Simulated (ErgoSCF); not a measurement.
**CH3Li (SMILES [Li][CH3]): levels of theory compared**

We compute a comparison of 6 runs (HF/3-21G, HF/def2-SVP, HF/cc-pVTZ, BLYP/STO-3G, B3LYP/6-31G*, PBE0/def2-SVP) of CH3Li. 

The results are computed with ErgoSCF 3.8.

1 further run of the same task is left out (set aside as unsound or not needed).

## Step 1: The molecule

CH3Li has 5 atoms, charge 0, and is taken as a singlet. SMILES: `[Li][CH3]`. The shape comes from GFN2-xTB, which is rough for such elements, and wasn't checked as a minimum.

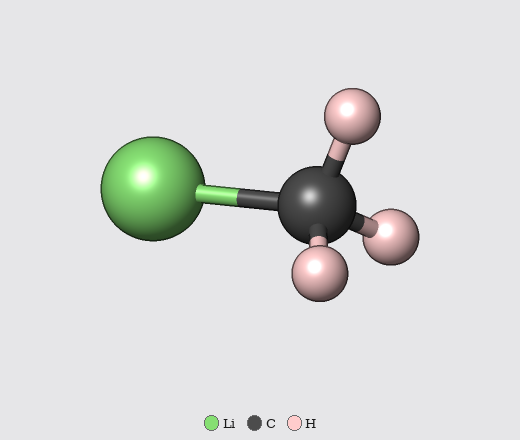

Viewed from a chosen angle; lithium green, carbon dark grey, hydrogen pink.

## Step 2: The energy at HF/3-21G (run 1)

Input file input.ego:

```
# CH3Li, HF
set_nthreads("env")
scf.max_number_of_iterations = 120
scf.output_mulliken_pop = 1
basis = "3-21G"
scf.use_diagonalization = 1
tmpdir = "."
molecule_inline
Li   2.60222846   1.61639614  -1.44824831
C   -0.17793661  -0.10888602   0.09259658
H   -0.19237412  -2.14557614  -0.26883244
H   -0.20063222   0.07369932   2.15447675
H   -2.03126661   0.56434781  -0.52999259
EOF
run "HF"
```

The basis set 3-21G is read from a file made from the Basis Set Exchange's data (not shown).

The run is started by

```bash
ergo input.ego
```

What it wrote:

```text
[...]
INSC SCF_general constructor, number of basis functions: 24
[...]
INSC Energy   1 =        -22.05573246178
[...]
INDE E_LUMO =          0.00954997635
[...]
INSC Energy  13 =        -46.75108196421  ( diff     -0.000000000002700 )
[...]
RESC CONVERGED after  13 iterations.
RESC FINAL ENERGY:        -46.75108196421
[...]
INSC SCF: dipole_moment_x [atomic units] =       1.61994229
INSC SCF: dipole_moment_y [atomic units] =       1.00305344
INSC SCF: dipole_moment_z [atomic units] =      -0.88854510
[...]
```

Run time: 0.64 s. Hardware: 1 thread of Arm Neoverse V2, shared host; peak memory 0.26 GiB.

## Step 3: A single-point energy at HF/def2-SVP (run 2)

Input file input.xyz:

```xyz
5

Li     1.377040     0.855360    -0.766380
C     -0.094160    -0.057620     0.049000
H     -0.101800    -1.135390    -0.142260
H     -0.106170     0.039000     1.140100
H     -1.074900     0.298640    -0.280460
```

Input file input.ego:

```
set_nthreads(1)
molecule "input.xyz"
scf.use_diagonalization = 1
scf.max_number_of_iterations = 120
scf.output_mulliken_pop = 1
basis = "def2-SVP"
tmpdir = "."
run "HF"
```

The basis set def2-SVP is read from a file made from the Basis Set Exchange's data (not shown).

The run is started by

```bash
ergo < input.ego
```

What it wrote:

```text
[...]
INSC SCF_general constructor, number of basis functions: 38
[...]
INSC Energy   1 =        -12.29622354050
[...]
INDE E_LUMO =          0.00833181712
[...]
INSC Energy  13 =        -46.98464831793  ( diff     -0.000000000000639 )
[...]
RESC CONVERGED after  13 iterations.
RESC FINAL ENERGY:        -46.98464831793
[...]
INSC SCF: dipole_moment_x [atomic units] =       1.74445949
INSC SCF: dipole_moment_y [atomic units] =       1.08074750
INSC SCF: dipole_moment_z [atomic units] =      -0.95927765
[...]
```

Run time: 1.7 s. Hardware: 1 thread of Arm Neoverse V2, shared host; peak memory 0.26 GiB.

Runs 3 to 4 aren't shown in full; the table further down has their settings and results.

## Step 4: The energy at B3LYP/6-31G(d) (spherical functions) (run 5)

Input file geom.xyz:

```xyz
5

Li     1.377040     0.855360    -0.766380
C     -0.094160    -0.057620     0.049000
H     -0.101800    -1.135390    -0.142260
H     -0.106170     0.039000     1.140100
H     -1.074900     0.298640    -0.280460
```

Input file input.ego:

```
set_nthreads(1)
molecule "geom.xyz"
XC.radint = 1e-11
basis = "6-31G*"
scf.use_diagonalization = 1
XC.angint = 41
scf.max_number_of_iterations = 120
XC.sparse_mode = 0
scf.output_mulliken_pop = 1
tmpdir = "."
run "B3LYP-G"
```

The basis set 6-31G* is read from a file made from the Basis Set Exchange's data (not shown).

The run is started by

```bash
ergo input.ego
```

What it wrote:

```text
[...]
INDF Weighted mixed functional:
[...]
INSC Energy   1 =        -17.36621546452
[...]
INDE E_LUMO =         -0.03988164891
[...]
INSC Energy  13 =        -47.39947613570  ( diff     -0.000000000000668 )
[...]
RESC CONVERGED after  13 iterations.
RESC FINAL ENERGY:        -47.39947613570
[...]
INSC SCF: dipole_moment_x [atomic units] =       1.48511393
INSC SCF: dipole_moment_y [atomic units] =       0.91932780
INSC SCF: dipole_moment_z [atomic units] =      -0.81354737
[...]
```

Wall time 2.9 s (1 thread of Arm Neoverse V2, shared host); peak memory 0.26 GiB.

## Step 5: The energy at PBE0/def2-SVP (run 6)

Input file molecule.xyz:

```xyz
5

Li     1.377040     0.855360    -0.766380
C     -0.094160    -0.057620     0.049000
H     -0.101800    -1.135390    -0.142260
H     -0.106170     0.039000     1.140100
H     -1.074900     0.298640    -0.280460
```

Input file run.inp:

```
set_nthreads(1)
scf.use_diagonalization = 1
tmpdir = "."
XC.radint = 1e-11
scf.max_number_of_iterations = 120
scf.output_mulliken_pop = 1
basis = "def2-SVP"
spin_polarization = 0
charge = 0
XC.sparse_mode = 0
XC.angint = 41
molecule "molecule.xyz"
run "PBE0"
```

The basis set def2-SVP is read from a file made from the Basis Set Exchange's data (not shown).

The run is started by

```bash
ergo run.inp
```

What it wrote:

```text
[...]
INDF Weighted mixed functional:
[...]
INSC Energy   1 =        -14.40366550583
[...]
INDE E_LUMO =         -0.03228145632
[...]
INSC Energy  13 =        -47.28375019431  ( diff     -0.000000000004142 )
[...]
RESC CONVERGED after  13 iterations.
RESC FINAL ENERGY:        -47.28375019431
[...]
INSC SCF: dipole_moment_x [atomic units] =       1.62217289
INSC SCF: dipole_moment_y [atomic units] =       1.00468837
INSC SCF: dipole_moment_z [atomic units] =      -0.89080663
[...]
```

Wall time 2.9 s (1 thread of Arm Neoverse V2, shared host); peak memory 0.26 GiB.

## Step 6: All runs side by side

```tsv
run	level	integration grid	radint	energy (Eh)	dipole moment (D)	wall time
1	HF/3-21G	–	–	-46.751082	5.34	0.64 s
2	HF/def2-SVP	–	–	-46.984648	5.76	1.7 s
3	HF/cc-pVTZ	–	–	-47.035677	5.75	68 s
4	BLYP/STO-3G	Turbo	1e-11	-46.747969	3.32	1.6 s
5	B3LYP/6-31G* (spherical functions)	Turbo	1e-11	-47.399476	4.90	2.9 s
6	PBE0/def2-SVP	Turbo	1e-11	-47.283750	5.35	2.9 s
```

## Step 7: Summary of results

| quantity | value |
| --- | --- |
| run 6: total energy | -47.28375 Eh |
| run 6: dipole moment | 5.35 D |

**Reading.** The dipole moment (its size) runs from 3.32 D (BLYP/STO-3G) to 5.76 D (HF/def2-SVP). The two ends differ in method and basis. Totals of different functionals can't be ranked against each other. In run 4 the basis is minimal, so the values are rough. All runs together took 78 s, the longest 68 s.
